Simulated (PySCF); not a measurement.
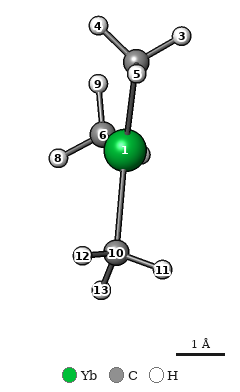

C₃H₉Yb, before the relaxation. Style: ball-and-stick. Shown from a free direction.

The start is a saddle point found before, displaced along its imaginary mode.

Method: RKS r2SCAN, Yb lcecp-1-SVP with ECP59, C def2-SVP, H def2-SVP; non-relativistic Hamiltonian with scalar-relativistic core potentials; density fitting in PySCF.

Input file:
```
mol = gto.M(atom='''
Yb    -0.00000    -0.00000    -0.03005
C      2.34914    -0.01069     0.11318
H      2.82170     0.40512    -0.81085
H      2.75225     0.61917     0.94195
H      2.80469    -1.02167     0.25000
C     -1.16531     2.03976     0.11318
H     -1.76169     2.24110    -0.81085
H     -1.91235     2.07393     0.94195
H     -0.51756     2.93976     0.25000
C     -1.18383    -2.02907     0.11318
H     -1.06000    -2.64622    -0.81085
H     -0.83991    -2.69311     0.94195
H     -2.28713    -1.91810     0.25000''',
    basis={'Yb': 'lcecp-1-SVP', 'C': 'def2-SVP', 'H': 'def2-SVP'},
    ecp={'Yb': 'lcecp-1-SVP'},
    charge=0, spin=0)
mf = dft.RKS(mol, xc='R2SCAN')
mf.grids.atom_grid = (50, 194)  # f atoms: at least (60, 302), unpruned
mf = mf.density_fit()  # Yb AutoAux, C def2-universal-JKFIT, H def2-universal-JKFIT
mf.conv_tol = 1e-08; mf.max_cycle = 55
mf.kernel(dm0)
# quasi-Newton relaxation in Cartesian coordinates to a largest gradient under 0.00045 Eh/bohr, steps kept in the point group
```

Run as
```bash
OMP_NUM_THREADS=2 python run.py
```

Q: Predict the outcome.

A: The energy falls by 0.098 eV in 22 geometry steps. Largest force component: 0.27 eV/Å at the start, 0.019 eV/Å at the end. The atom that moves furthest after the best rigid fit is Yb1 (0.78 Å). Largest moves by element: Yb 0.78 Å, H 0.62 Å, C 0.20 Å. Near-neighbour distances that change, for instance: Yb1–C10 2.354 → 2.321 Å, C10–H11 1.118 → 1.110 Å. Bond angles that change, for instance: C2–Yb1–C6 119.6° → 107.2°, Yb1–C10–H12 113.8° → 108.0°, Yb1–C10–H11 111.7° → 116.5°.

Final geometry:

```xyz
13

Yb    0.0000    0.0000   -0.8139
C     2.1570   -0.0141    0.0438
H     2.9357    0.4896   -0.5653
H     2.1435    0.5259    1.0134
H     2.5365   -1.0318    0.2637
C    -1.0663    1.8751    0.0438
H    -1.8919    2.2975   -0.5653
H    -1.5272    1.5933    1.0134
H    -0.3746    2.7126    0.2637
C    -1.0907   -1.8610    0.0438
H    -1.0438   -2.7872   -0.5653
H    -0.6163   -2.1193    1.0134
H    -2.1618   -1.6807    0.2637
```

The end point in the same view:

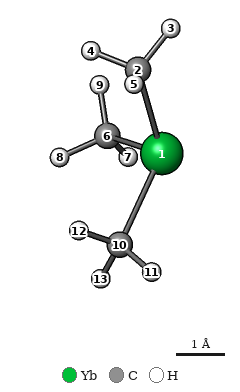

Cost: the PySCF run behind this (13 atoms in its input) needed 4 min of wall time on 2 threads of Arm Neoverse V1. The host was shared, so the time is rough.
